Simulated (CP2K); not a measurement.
# C6H12 (4-methyl-1-pentene) at AM1

Aim: the vertical singlet–triplet gap of C6H12 (4-methyl-1-pentene) at AM1, from 2 runs. 

The results are computed with CP2K 2026.2.

2 further runs of the same task are left out: 2 set aside as unsound or not needed.

## (1) Starting point

C6H12: 18 atoms, total charge 0, spin state singlet. SMILES: `C=CCC(C)C`. Geometry: relaxed at GFN2-xTB. This is one conformer, not always the lowest.

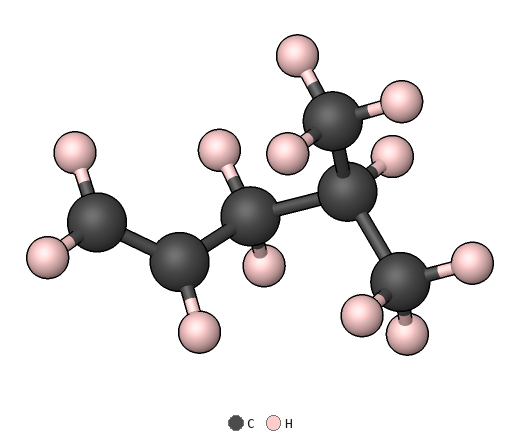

The structure, seen from a chosen angle (carbon dark grey, hydrogen pink).

## (2) A single-point energy at AM1

molecule.pdb reads:

```
HETATM    1 C    MOL A   1      -0.632   0.079   2.467  1.00  0.00           C
HETATM    2 C    MOL A   1       0.286   0.009   1.522  1.00  0.00           C
HETATM    3 C    MOL A   1       0.286  -1.002   0.420  1.00  0.00           C
HETATM    4 C    MOL A   1       0.108  -0.384  -0.978  1.00  0.00           C
HETATM    5 C    MOL A   1       1.272   0.532  -1.349  1.00  0.00           C
HETATM    6 C    MOL A   1      -1.217   0.368  -1.069  1.00  0.00           C
HETATM    7 H    MOL A   1      -1.463  -0.607   2.502  1.00  0.00           H
HETATM    8 H    MOL A   1      -0.596   0.820   3.247  1.00  0.00           H
HETATM    9 H    MOL A   1       1.111   0.708   1.516  1.00  0.00           H
HETATM   10 H    MOL A   1       1.235  -1.546   0.440  1.00  0.00           H
HETATM   11 H    MOL A   1      -0.518  -1.721   0.591  1.00  0.00           H
HETATM   12 H    MOL A   1       0.086  -1.212  -1.697  1.00  0.00           H
HETATM   13 H    MOL A   1       1.278   1.422  -0.725  1.00  0.00           H
HETATM   14 H    MOL A   1       2.223   0.016  -1.231  1.00  0.00           H
HETATM   15 H    MOL A   1       1.183   0.850  -2.386  1.00  0.00           H
HETATM   16 H    MOL A   1      -1.233   1.193  -0.359  1.00  0.00           H
HETATM   17 H    MOL A   1      -2.050  -0.293  -0.841  1.00  0.00           H
HETATM   18 H    MOL A   1      -1.360   0.769  -2.070  1.00  0.00           H
END
```

molecule.inp reads:

```
&GLOBAL
  PROJECT molecule
  RUN_TYPE ENERGY
  PRINT_LEVEL MEDIUM
&END GLOBAL

&FORCE_EVAL
  METHOD Quickstep
  &DFT
    ! Quickstep
    &QS
      METHOD AM1
      EPS_DEFAULT 1.0E-10
      &SE
        &COULOMB
          CUTOFF [angstrom] 50
          RC_RANGE [angstrom] 0
        &END COULOMB
        &EXCHANGE
          CUTOFF [angstrom] 50
          RC_RANGE [angstrom] 0
        &END EXCHANGE
      &END SE
    &END QS
    ! cluster boundary conditions
    &POISSON
      PERIODIC NONE
      POISSON_SOLVER ANALYTIC
    &END POISSON
    ! SCF settings
    &SCF
      SCF_GUESS ATOMIC
      EPS_SCF 1.0E-07
      MAX_SCF 150
      &DIAGONALIZATION
        ALGORITHM STANDARD
      &END DIAGONALIZATION
      &MIXING
        METHOD DIRECT_P_MIXING
        ALPHA 0.4
      &END MIXING
    &END SCF
    &PRINT
      &MOMENTS
        PERIODIC F
        REFERENCE COM
        MAX_MOMENT 1
      &END MOMENTS
      &MO ON
        ENERGIES T
        OCCUPATION_NUMBERS T
        NDIGITS 6
        &EACH
          QS_SCF 0
        &END EACH
        ADD_LAST NUMERIC
      &END MO
      &HIRSHFELD OFF
      &END HIRSHFELD
    &END PRINT
  &END DFT
  ! atoms, cell and kinds
  &SUBSYS
    ! vacuum box
    &CELL
      ABC 14.3 13.1 15.6
      PERIODIC NONE
    &END CELL
    &TOPOLOGY
      COORD_FILE_NAME molecule.pdb
      COORD_FILE_FORMAT PDB
      CONN_FILE_FORMAT OFF
      &CENTER_COORDINATES
      &END CENTER_COORDINATES
    &END TOPOLOGY
  &END SUBSYS
&END FORCE_EVAL
```

Started as:

```bash
$ OMP_NUM_THREADS=1 cp2k.psmp -i molecule.inp > molecule.out 2>&1
```

The log of the run:

```text
CP2K| version string:                                       CP2K version 2026.2
[...]
 GLOBAL| Method name                                                        CP2K
[...]
 GLOBAL| Run type                                                         ENERGY
[...]
                             - Atoms:                                         18
[...]
                             - Spherical basis functions:                     36
[...]
 Number of electrons:                                                         36
[...]
     1 P_Mix/Diag. 0.40E+00    0.0     0.81334775       -22.8189729240 -2.28E+01
[...]
    16 DIIS/Diag.  0.33E-07    0.0     0.00000006       -34.3045008418 -1.42E-14
  *** SCF run converged in    16 steps ***
  Core-core repulsion energy [eV]:                           3243.75661912489659
  Core Hamiltonian energy [eV]:                             -1408.11059824606400
  Two-electron integral energy [eV]:                        -5538.23792258345748
  Electronic energy [eV]:                                   -4177.22955953779274
  Total energy [eV]:                                         -933.47294041289615
  Atomic reference energy [eV]:                               933.22711167889906
  Heat of formation [kcal/mol]:                                -5.66894572794430
[...]
 SE_DIPOLE| Moment [Debye]         -0.07409758       0.02155567       0.18328188
 SE_DIPOLE| Derivative [a.u.]       0.00000000       0.00000000       0.00000000
 ENERGY| Total FORCE_EVAL ( QS ) energy [hartree]            -34.304500841767577
[...]
```

It took 0.3 s on 1 thread of Arm Neoverse V1, shared host.

## (3) The triplet

molecule.pdb is that of step 2.

calc.inp reads:

```
&GLOBAL
   PROJECT_NAME calc
   RUN_TYPE ENERGY
   PRINT_LEVEL MEDIUM
&END GLOBAL

&FORCE_EVAL
   METHOD Quickstep
   &DFT
      CHARGE 0
      MULTIPLICITY 3
      UNRESTRICTED_KOHN_SHAM T
      ! Quickstep
      &QS
         METHOD AM1
         EPS_DEFAULT 1.0E-10
         &SE
            &COULOMB
               CUTOFF [angstrom] 50
               RC_RANGE [angstrom] 0
            &END COULOMB
            &EXCHANGE
               CUTOFF [angstrom] 50
               RC_RANGE [angstrom] 0
            &END EXCHANGE
         &END SE
      &END QS
      ! cluster boundary conditions
      &POISSON
         PERIODIC NONE
         POISSON_SOLVER ANALYTIC
      &END POISSON
      &SCF
         SCF_GUESS ATOMIC
         EPS_SCF 1.0E-07
         MAX_SCF 40
         &OT ON
            MINIMIZER DIIS
            PRECONDITIONER FULL_SINGLE_INVERSE
         &END OT
         &OUTER_SCF
            EPS_SCF 1.0E-07
            MAX_SCF 5
         &END OUTER_SCF
      &END SCF
      ! extra output
      &PRINT
         &MOMENTS
            PERIODIC F
            REFERENCE COM
            MAX_MOMENT 1
         &END MOMENTS
         &MO_CUBES
            NLUMO 3
            NHOMO -1
            WRITE_CUBE F
         &END MO_CUBES
         &HIRSHFELD OFF
         &END HIRSHFELD
      &END PRINT
   &END DFT
   ! atoms, cell and kinds
   &SUBSYS
      ! box in angstrom
      &CELL
         ABC [angstrom] 14.3 13.1 15.6
         PERIODIC NONE
      &END CELL
      &TOPOLOGY
         COORD_FILE_NAME molecule.pdb
         COORD_FILE_FORMAT PDB
         CONN_FILE_FORMAT OFF
         &CENTER_COORDINATES
         &END CENTER_COORDINATES
      &END TOPOLOGY
   &END SUBSYS
&END FORCE_EVAL
```

Started as:

```bash
$ OMP_NUM_THREADS=1 cp2k.psmp -i calc.inp -o calc.out
```

The log of the run:

```text
CP2K| version string:                                       CP2K version 2026.2
[...]
 GLOBAL| Method name                                                        CP2K
[...]
 GLOBAL| Run type                                                         ENERGY
[...]
                             - Atoms:                                         18
[...]
                             - Spherical basis functions:                     36
[...]
 Number of electrons:                                                         19
[...]
     1 OT DIIS     0.80E-01    0.0     0.13515000       -24.4938332761 -2.45E+01
[...]
     6 OT DIIS     0.80E-01    0.0     0.00000006       -34.2102594268 -1.16E-11
  *** SCF run converged in     6 steps ***
  Core-core repulsion energy [eV]:                           3243.75661912489659
  Core Hamiltonian energy [eV]:                             -1404.54918423241429
  Two-electron integral energy [eV]:                        -5540.23187197286552
  Electronic energy [eV]:                                   -4174.66512021884682
  Total energy [eV]:                                         -930.90850109395001
  Atomic reference energy [eV]:                               933.22711167889906
  Heat of formation [kcal/mol]:                                53.46843453405724
[...]
 SE_DIPOLE| Moment [Debye]         -0.03601359       0.06643543       0.26945769
 SE_DIPOLE| Derivative [a.u.]       0.00000000       0.00000000       0.00000000
 *** WARNING in qs_scf_post_se.F:140 :: Printing of MO cube files not ***
 *** implemented for Semi-Empirical method.                           ***
 ENERGY| Total FORCE_EVAL ( QS ) energy [hartree]            -34.210259426760373
[...]
```

Wall time 1.8 s (1 thread of Arm Neoverse V1, shared host).

## (4) What came out

At AM1:

```
                                        quantity          value
                           singlet: total energy   -34.30450 Eh
                          singlet: dipole moment         0.20 D
                            singlet: HOMO energy      -10.08 eV
                      singlet: heat of formation  -5.7 kcal/mol
                           triplet: total energy   -34.21026 Eh
                          triplet: dipole moment         0.28 D
                      triplet: heat of formation  53.5 kcal/mol
vertical energy of the triplet above the singlet       2.564 eV
```

At this shape the triplet lies 2.56 eV (59 kcal/mol) above the singlet.
